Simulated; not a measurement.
Run report: CH₈Ge, molecular dynamics (part 1 of 3)

System: CH₈Ge.
Method: RKS B3LYP-D4/def2-SVP.

It belongs to a series of runs on one base structure; here: dynamics from the highest image of the converged band. Figures and captions count atoms from 1; the log counts them from 0 in places.

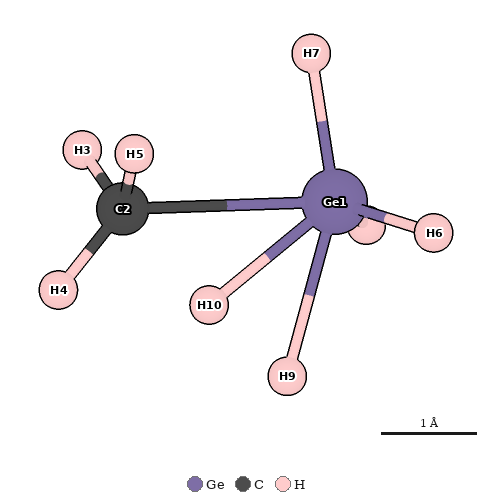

Figure 1. The structure as given in the input (ball-and-stick view, seen at a tilt; atoms are numbered from 1 in the order of the input). Sticks mark near contacts. Bond lengths as drawn: C–Ge 2.33 Å, C–H 1.10 to 1.11 Å and Ge–H 1.54 to 1.91 Å.

### Input
```yaml
crystal:
  periodic: [false, false, false]
  atoms:
    - { symbol: Ge, position_ang: [0.083926, -0.254975, -0.025792] }
    - { symbol: C, position_ang: [0.015058, -0.046432, 2.297272] }
    - { symbol: H, position_ang: [-1.074172, 0.052701, 2.409061] }
    - { symbol: H, position_ang: [0.404015, -0.698703, 3.102785] }
    - { symbol: H, position_ang: [0.509822, 0.933328, 2.360316] }
    - { symbol: H, position_ang: [1.438138, 0.064176, -0.685341] }
    - { symbol: H, position_ang: [-0.688468, 1.125434, 0.043834] }
    - { symbol: H, position_ang: [-0.896765, -1.223972, -0.716669] }
    - { symbol: H, position_ang: [0.919916, -1.807116, 0.697048] }
    - { symbol: H, position_ang: [0.528031, -1.04874, 1.465784] }
basis:
  gaussian: { orbitals: def2-SVP }
hamiltonian:
  xc: b3lyp
  dispersion: d4
md:
  timestep: 0.5
  n_steps: 200
  ensemble: nve
  temperature: 100.0
  initial_velocities: maxwell_boltzmann
  seed: 4404
```

Machine: 2 threads of Arm Neoverse V1, 24 GiB of memory available, shared host.

Command:
```bash
dft run input.yaml --threads 2 --pin off --max-ram 3072MiB --backend cpu --events-out ev --progress --plain --runs-dir out
```

### The program's output
```
Engine: dft, aarch64-unknown-linux-gnu
Functional definition: B3LYP
  parameter a0 = 0.2
  parameter ax = 0.72
  parameter ac = 0.81
  exchange = (1 - a0 - ax)*slater_x + ax*b88_x + a0*exact_x
  correlation = (1 - ac)*vwn_rpa_c + ac*lyp_c
954 factors; integrals over basis functions are off by at most 3.0e-4 eV
mean field evaluation 1: about -57670.0382 eV, gradient 4.7e1 eV
mean field evaluation 2: about -57664.3691 eV, gradient 6.1e1 eV
mean field evaluation 4: about -57674.9972 eV, gradient 1.6e0 eV
mean field evaluation 8: about -57675.0075 eV, gradient 6.7e-2 eV
mean field -57675.00754562 eV, -2119.5174337774 hartree, gradient 3.8e-5 eV, S^2 0.000000; 0 other end points of the search recorded, 0 dependent functions left out
the calculation of the forces begins
reference -57675.00779409 eV, -2119.5174429085 hartree; 23, 23 occupied and 63, 63 virtual orbitals, 954 factors
md step     0: t =     0.00 fs  T =   100.0 K  F+E_penalty+E_count = -57675.24301552 eV  E_kin = 0.103408 eV  conserved = -57675.13960752 eV  (24 SCF iters)
these checks for a lower state are left out or cut short: starts, cluster_reference, orbital_swaps, neighbouring_geometries, increment
954 factors; integrals over basis functions are off by at most 2.9e-4 eV
mean field evaluation 16: about -57675.0000 eV, gradient 5.5e-1 eV
mean field -57675.00494827 eV, -2119.5173383264 hartree, gradient 2.9e-5 eV, S^2 0.000000; 0 other end points of the search recorded, 0 dependent functions left out
the calculation of the forces begins
reference -57675.00519638 eV, -2119.5173474443 hartree; 23, 23 occupied and 63, 63 virtual orbitals, 954 factors
md step     1: t =     0.50 fs  T =    97.3 K  F+E_penalty+E_count = -57675.24020662 eV  E_kin = 0.100637 eV  conserved = -57675.13956924 eV  (25 SCF iters)
[... from here on the SCF iterations and repeated set-up lines of each step are left out, up to the last step ...]
md step     2: t =     1.00 fs  T =    90.2 K  F+E_penalty+E_count = -57675.23269780 eV  E_kin = 0.093247 eV  conserved = -57675.13945080 eV  (25 SCF iters)
md step     3: t =     1.50 fs  T =    80.3 K  F+E_penalty+E_count = -57675.22236080 eV  E_kin = 0.083074 eV  conserved = -57675.13928673 eV  (24 SCF iters)
md step     4: t =     2.00 fs  T =    70.2 K  F+E_penalty+E_count = -57675.21176555 eV  E_kin = 0.072635 eV  conserved = -57675.13913049 eV  (24 SCF iters)
md step     5: t =     2.50 fs  T =    62.2 K  F+E_penalty+E_count = -57675.20335295 eV  E_kin = 0.064320 eV  conserved = -57675.13903313 eV  (24 SCF iters)
md step     6: t =     3.00 fs  T =    57.7 K  F+E_penalty+E_count = -57675.19865116 eV  E_kin = 0.059631 eV  conserved = -57675.13902010 eV  (24 SCF iters)
md step     7: t =     3.50 fs  T =    56.9 K  F+E_penalty+E_count = -57675.19788502 eV  E_kin = 0.058806 eV  conserved = -57675.13907943 eV  (22 SCF iters)
md step     8: t =     4.00 fs  T =    59.0 K  F+E_penalty+E_count = -57675.20015607 eV  E_kin = 0.060987 eV  conserved = -57675.13916864 eV  (24 SCF iters)
md step     9: t =     4.50 fs  T =    62.7 K  F+E_penalty+E_count = -57675.20409226 eV  E_kin = 0.064857 eV  conserved = -57675.13923541 eV  (25 SCF iters)
md step    10: t =     5.00 fs  T =    67.1 K  F+E_penalty+E_count = -57675.20865703 eV  E_kin = 0.069417 eV  conserved = -57675.13923960 eV  (24 SCF iters)
md step    11: t =     5.50 fs  T =    72.2 K  F+E_penalty+E_count = -57675.21378248 eV  E_kin = 0.074617 eV  conserved = -57675.13916585 eV  (25 SCF iters)
md step    12: t =     6.00 fs  T =    78.9 K  F+E_penalty+E_count = -57675.22062751 eV  E_kin = 0.081603 eV  conserved = -57675.13902418 eV  (24 SCF iters)
md step    13: t =     6.50 fs  T =    89.5 K  F+E_penalty+E_count = -57675.23144214 eV  E_kin = 0.092599 eV  conserved = -57675.13884288 eV  (24 SCF iters)
md step    14: t =     7.00 fs  T =   106.8 K  F+E_penalty+E_count = -57675.24914281 eV  E_kin = 0.110483 eV  conserved = -57675.13865981 eV  (24 SCF iters)
md step    15: t =     7.50 fs  T =   133.7 K  F+E_penalty+E_count = -57675.27673620 eV  E_kin = 0.138220 eV  conserved = -57675.13851655 eV  (24 SCF iters)
md step    16: t =     8.00 fs  T =   172.4 K  F+E_penalty+E_count = -57675.31669196 eV  E_kin = 0.178235 eV  conserved = -57675.13845729 eV  (23 SCF iters)
md step    17: t =     8.50 fs  T =   224.1 K  F+E_penalty+E_count = -57675.37029500 eV  E_kin = 0.231764 eV  conserved = -57675.13853119 eV  (23 SCF iters)
md step    18: t =     9.00 fs  T =   288.3 K  F+E_penalty+E_count = -57675.43695276 eV  E_kin = 0.298157 eV  conserved = -57675.13879539 eV  (23 SCF iters, 3 dispersion substeps)
md step    19: t =     9.50 fs  T =   361.8 K  F+E_penalty+E_count = -57675.51344244 eV  E_kin = 0.374140 eV  conserved = -57675.13930261 eV  (23 SCF iters, 3 dispersion substeps)
md step    20: t =    10.00 fs  T =   438.3 K  F+E_penalty+E_count = -57675.59326670 eV  E_kin = 0.453201 eV  conserved = -57675.14006524 eV  (24 SCF iters, 3 dispersion substeps)
md step    21: t =    10.50 fs  T =   508.4 K  F+E_penalty+E_count = -57675.66668306 eV  E_kin = 0.525705 eV  conserved = -57675.14097850 eV  (23 SCF iters, 3 dispersion substeps)
md step    22: t =    11.00 fs  T =   561.6 K  F+E_penalty+E_count = -57675.72251232 eV  E_kin = 0.580784 eV  conserved = -57675.14172816 eV  (23 SCF iters, 3 dispersion substeps)
md step    23: t =    11.50 fs  T =   591.0 K  F+E_penalty+E_count = -57675.75292149 eV  E_kin = 0.611120 eV  conserved = -57675.14180141 eV  (24 SCF iters, 3 dispersion substeps)
md step    24: t =    12.00 fs  T =   599.5 K  F+E_penalty+E_count = -57675.76073614 eV  E_kin = 0.619958 eV  conserved = -57675.14077765 eV  (24 SCF iters, 3 dispersion substeps)
md step    25: t =    12.50 fs  T =   605.2 K  F+E_penalty+E_count = -57675.76472098 eV  E_kin = 0.625810 eV  conserved = -57675.13891132 eV  (24 SCF iters, 3 dispersion substeps)
md step    26: t =    13.00 fs  T =   635.7 K  F+E_penalty+E_count = -57675.79472899 eV  E_kin = 0.657336 eV  conserved = -57675.13739275 eV  (24 SCF iters, 3 dispersion substeps)
md step    27: t =    13.50 fs  T =   712.2 K  F+E_penalty+E_count = -57675.87400117 eV  E_kin = 0.736510 eV  conserved = -57675.13749150 eV  (22 SCF iters, 3 dispersion substeps)
md step    28: t =    14.00 fs  T =   833.6 K  F+E_penalty+E_count = -57676.00118651 eV  E_kin = 0.861961 eV  conserved = -57675.13922589 eV  (24 SCF iters, 3 dispersion substeps)
md step    29: t =    14.50 fs  T =   975.6 K  F+E_penalty+E_count = -57676.15017340 eV  E_kin = 1.008812 eV  conserved = -57675.14136154 eV  (24 SCF iters, 3 dispersion substeps)
md step    30: t =    15.00 fs  T =  1107.3 K  F+E_penalty+E_count = -57676.28780297 eV  E_kin = 1.145088 eV  conserved = -57675.14271480 eV  (24 SCF iters, 3 dispersion substeps)
md step    31: t =    15.50 fs  T =  1207.6 K  F+E_penalty+E_count = -57676.39174600 eV  E_kin = 1.248775 eV  conserved = -57675.14297123 eV  (24 SCF iters, 3 dispersion substeps)
md step    32: t =    16.00 fs  T =  1270.6 K  F+E_penalty+E_count = -57676.45635384 eV  E_kin = 1.313913 eV  conserved = -57675.14244131 eV  (23 SCF iters, 3 dispersion substeps)
md step    33: t =    16.50 fs  T =  1303.0 K  F+E_penalty+E_count = -57676.48889089 eV  E_kin = 1.347358 eV  conserved = -57675.14153334 eV  (23 SCF iters, 3 dispersion substeps)
md step    34: t =    17.00 fs  T =  1318.0 K  F+E_penalty+E_count = -57676.50345974 eV  E_kin = 1.362942 eV  conserved = -57675.14051783 eV  (23 SCF iters, 3 dispersion substeps)
md step    35: t =    17.50 fs  T =  1331.6 K  F+E_penalty+E_count = -57676.51650766 eV  E_kin = 1.376966 eV  conserved = -57675.13954142 eV  (24 SCF iters, 3 dispersion substeps)
md step    36: t =    18.00 fs  T =  1359.0 K  F+E_penalty+E_count = -57676.54406720 eV  E_kin = 1.405343 eV  conserved = -57675.13872374 eV  (23 SCF iters, 3 dispersion substeps)
md step    37: t =    18.50 fs  T =  1413.1 K  F+E_penalty+E_count = -57676.59952301 eV  E_kin = 1.461309 eV  conserved = -57675.13821410 eV  (23 SCF iters, 3 dispersion substeps)
md step    38: t =    19.00 fs  T =  1501.8 K  F+E_penalty+E_count = -57676.69110938 eV  E_kin = 1.552930 eV  conserved = -57675.13817934 eV  (23 SCF iters, 3 dispersion substeps)
md step    39: t =    19.50 fs  T =  1625.2 K  F+E_penalty+E_count = -57676.81934355 eV  E_kin = 1.680614 eV  conserved = -57675.13872956 eV  (23 SCF iters, 3 dispersion substeps)
md step    40: t =    20.00 fs  T =  1775.2 K  F+E_penalty+E_count = -57676.97548722 eV  E_kin = 1.835663 eV  conserved = -57675.13982436 eV  (23 SCF iters, 3 dispersion substeps)
md step    41: t =    20.50 fs  T =  1935.2 K  F+E_penalty+E_count = -57677.14237021 eV  E_kin = 2.001150 eV  conserved = -57675.14121984 eV  (23 SCF iters, 3 dispersion substeps)
md step    42: t =    21.00 fs  T =  2084.8 K  F+E_penalty+E_count = -57677.29829983 eV  E_kin = 2.155804 eV  conserved = -57675.14249546 eV  (23 SCF iters, 3 dispersion substeps)
md step    43: t =    21.50 fs  T =  2205.3 K  F+E_penalty+E_count = -57677.42358564 eV  E_kin = 2.280414 eV  conserved = -57675.14317209 eV  (23 SCF iters, 3 dispersion substeps)
md step    44: t =    22.00 fs  T =  2286.9 K  F+E_penalty+E_count = -57677.50779779 eV  E_kin = 2.364874 eV  conserved = -57675.14292416 eV  (23 SCF iters, 3 dispersion substeps)
md step    45: t =    22.50 fs  T =  2333.1 K  F+E_penalty+E_count = -57677.55447332 eV  E_kin = 2.412633 eV  conserved = -57675.14184050 eV  (23 SCF iters, 3 dispersion substeps)
md step    46: t =    23.00 fs  T =  2358.6 K  F+E_penalty+E_count = -57677.57953136 eV  E_kin = 2.439017 eV  conserved = -57675.14051463 eV  (23 SCF iters, 3 dispersion substeps)
md step    47: t =    23.50 fs  T =  2381.5 K  F+E_penalty+E_count = -57677.60241966 eV  E_kin = 2.462712 eV  conserved = -57675.13970725 eV  (23 SCF iters, 3 dispersion substeps)
md step    48: t =    24.00 fs  T =  2413.0 K  F+E_penalty+E_count = -57677.63503196 eV  E_kin = 2.495276 eV  conserved = -57675.13975561 eV  (23 SCF iters, 3 dispersion substeps)
md step    49: t =    24.50 fs  T =  2452.7 K  F+E_penalty+E_count = -57677.67667000 eV  E_kin = 2.536311 eV  conserved = -57675.14035934 eV  (23 SCF iters, 3 dispersion substeps)
md step    50: t =    25.00 fs  T =  2492.2 K  F+E_penalty+E_count = -57677.71811842 eV  E_kin = 2.577160 eV  conserved = -57675.14095879 eV  (23 SCF iters, 3 dispersion substeps)
md step    51: t =    25.50 fs  T =  2522.6 K  F+E_penalty+E_count = -57677.74972748 eV  E_kin = 2.608523 eV  conserved = -57675.14120473 eV  (24 SCF iters, 3 dispersion substeps)
md step    52: t =    26.00 fs  T =  2539.3 K  F+E_penalty+E_count = -57677.76687918 eV  E_kin = 2.625819 eV  conserved = -57675.14106036 eV  (23 SCF iters, 3 dispersion substeps)
md step    53: t =    26.50 fs  T =  2543.6 K  F+E_penalty+E_count = -57677.77095098 eV  E_kin = 2.630299 eV  conserved = -57675.14065205 eV  (22 SCF iters, 3 dispersion substeps)
md step    54: t =    27.00 fs  T =  2540.9 K  F+E_penalty+E_count = -57677.76764749 eV  E_kin = 2.627521 eV  conserved = -57675.14012617 eV  (23 SCF iters, 3 dispersion substeps)
md step    55: t =    27.50 fs  T =  2538.7 K  F+E_penalty+E_count = -57677.76478912 eV  E_kin = 2.625187 eV  conserved = -57675.13960170 eV  (23 SCF iters, 3 dispersion substeps)
md step    56: t =    28.00 fs  T =  2544.5 K  F+E_penalty+E_count = -57677.77039293 eV  E_kin = 2.631219 eV  conserved = -57675.13917426 eV  (23 SCF iters, 3 dispersion substeps)
md step    57: t =    28.50 fs  T =  2564.7 K  F+E_penalty+E_count = -57677.79108061 eV  E_kin = 2.652154 eV  conserved = -57675.13892671 eV  (23 SCF iters, 3 dispersion substeps)
md step    58: t =    29.00 fs  T =  2603.1 K  F+E_penalty+E_count = -57677.83071320 eV  E_kin = 2.691787 eV  conserved = -57675.13892668 eV  (23 SCF iters, 3 dispersion substeps)
md step    59: t =    29.50 fs  T =  2659.4 K  F+E_penalty+E_count = -57677.88929919 eV  E_kin = 2.750081 eV  conserved = -57675.13921801 eV  (24 SCF iters, 3 dispersion substeps)
md step    60: t =    30.00 fs  T =  2729.5 K  F+E_penalty+E_count = -57677.96234005 eV  E_kin = 2.822537 eV  conserved = -57675.13980304 eV  (24 SCF iters, 3 dispersion substeps)
md step    61: t =    30.50 fs  T =  2804.7 K  F+E_penalty+E_count = -57678.04086175 eV  E_kin = 2.900237 eV  conserved = -57675.14062446 eV  (23 SCF iters, 3 dispersion substeps)
md step    62: t =    31.00 fs  T =  2873.0 K  F+E_penalty+E_count = -57678.11243418 eV  E_kin = 2.970892 eV  conserved = -57675.14154266 eV  (24 SCF iters, 3 dispersion substeps)
md step    63: t =    31.50 fs  T =  2921.6 K  F+E_penalty+E_count = -57678.16352259 eV  E_kin = 3.021211 eV  conserved = -57675.14231147 eV  (23 SCF iters, 3 dispersion substeps)
md step    64: t =    32.00 fs  T =  2940.6 K  F+E_penalty+E_count = -57678.18338664 eV  E_kin = 3.040781 eV  conserved = -57675.14260612 eV  (23 SCF iters, 3 dispersion substeps)
md step    65: t =    32.50 fs  T =  2927.1 K  F+E_penalty+E_count = -57678.16897997 eV  E_kin = 3.026830 eV  conserved = -57675.14215011 eV  (22 SCF iters, 3 dispersion substeps)
md step    66: t =    33.00 fs  T =  2889.4 K  F+E_penalty+E_count = -57678.12881926 eV  E_kin = 2.987879 eV  conserved = -57675.14094042 eV  (23 SCF iters, 3 dispersion substeps)
md step    67: t =    33.50 fs  T =  2846.1 K  F+E_penalty+E_count = -57678.08254318 eV  E_kin = 2.943136 eV  conserved = -57675.13940751 eV  (22 SCF iters, 3 dispersion substeps)
md step    68: t =    34.00 fs  T =  2819.8 K  F+E_penalty+E_count = -57678.05412639 eV  E_kin = 2.915871 eV  conserved = -57675.13825537 eV  (22 SCF iters, 3 dispersion substeps)
md step    69: t =    34.50 fs  T =  2827.0 K  F+E_penalty+E_count = -57678.06134518 eV  E_kin = 2.923349 eV  conserved = -57675.13799618 eV  (22 SCF iters, 3 dispersion substeps)
md step    70: t =    35.00 fs  T =  2871.7 K  F+E_penalty+E_count = -57678.10819263 eV  E_kin = 2.969581 eV  conserved = -57675.13861188 eV  (23 SCF iters, 3 dispersion substeps)
md step    71: t =    35.50 fs  T =  2945.0 K  F+E_penalty+E_count = -57678.18502566 eV  E_kin = 3.045346 eV  conserved = -57675.13968006 eV  (23 SCF iters, 3 dispersion substeps)
md step    72: t =    36.00 fs  T =  3030.8 K  F+E_penalty+E_count = -57678.27480944 eV  E_kin = 3.134077 eV  conserved = -57675.14073244 eV  (24 SCF iters, 3 dispersion substeps)
md step    73: t =    36.50 fs  T =  3112.8 K  F+E_penalty+E_count = -57678.36034947 eV  E_kin = 3.218879 eV  conserved = -57675.14147054 eV  (24 SCF iters, 3 dispersion substeps)
md step    74: t =    37.00 fs  T =  3179.0 K  F+E_penalty+E_count = -57678.42916254 eV  E_kin = 3.287387 eV  conserved = -57675.14177524 eV  (24 SCF iters, 3 dispersion substeps)
md step    75: t =    37.50 fs  T =  3224.0 K  F+E_penalty+E_count = -57678.47553719 eV  E_kin = 3.333875 eV  conserved = -57675.14166170 eV  (22 SCF iters, 3 dispersion substeps)
md step    76: t =    38.00 fs  T =  3248.5 K  F+E_penalty+E_count = -57678.50041278 eV  E_kin = 3.359175 eV  conserved = -57675.14123818 eV  (22 SCF iters, 3 dispersion substeps)
md step    77: t =    38.50 fs  T =  3258.0 K  F+E_penalty+E_count = -57678.50971959 eV  E_kin = 3.369050 eV  conserved = -57675.14066927 eV  (23 SCF iters, 3 dispersion substeps)
md step    78: t =    39.00 fs  T =  3260.6 K  F+E_penalty+E_count = -57678.51182444 eV  E_kin = 3.371702 eV  conserved = -57675.14012274 eV  (22 SCF iters, 3 dispersion substeps)
md step    79: t =    39.50 fs  T =  3263.9 K  F+E_penalty+E_count = -57678.51489824 eV  E_kin = 3.375176 eV  conserved = -57675.13972271 eV  (22 SCF iters, 3 dispersion substeps)
md step    80: t =    40.00 fs  T =  3273.8 K  F+E_penalty+E_count = -57678.52492470 eV  E_kin = 3.385391 eV  conserved = -57675.13953351 eV  (22 SCF iters, 3 dispersion substeps)
md step    81: t =    40.50 fs  T =  3292.9 K  F+E_penalty+E_count = -57678.54464190 eV  E_kin = 3.405077 eV  conserved = -57675.13956498 eV  (22 SCF iters, 3 dispersion substeps)
md step    82: t =    41.00 fs  T =  3320.4 K  F+E_penalty+E_count = -57678.57331414 eV  E_kin = 3.433517 eV  conserved = -57675.13979666 eV  (24 SCF iters, 3 dispersion substeps)
md step    83: t =    41.50 fs  T =  3352.6 K  F+E_penalty+E_count = -57678.60706524 eV  E_kin = 3.466887 eV  conserved = -57675.14017844 eV  (23 SCF iters, 3 dispersion substeps)
md step    84: t =    42.00 fs  T =  3383.8 K  F+E_penalty+E_count = -57678.63972110 eV  E_kin = 3.499102 eV  conserved = -57675.14061946 eV  (23 SCF iters, 3 dispersion substeps)
md step    85: t =    42.50 fs  T =  3407.2 K  F+E_penalty+E_count = -57678.66430185 eV  E_kin = 3.523323 eV  conserved = -57675.14097922 eV  (21 SCF iters, 3 dispersion substeps)
md step    86: t =    43.00 fs  T =  3417.7 K  F+E_penalty+E_count = -57678.67523746 eV  E_kin = 3.534149 eV  conserved = -57675.14108887 eV  (21 SCF iters, 3 dispersion substeps)
```
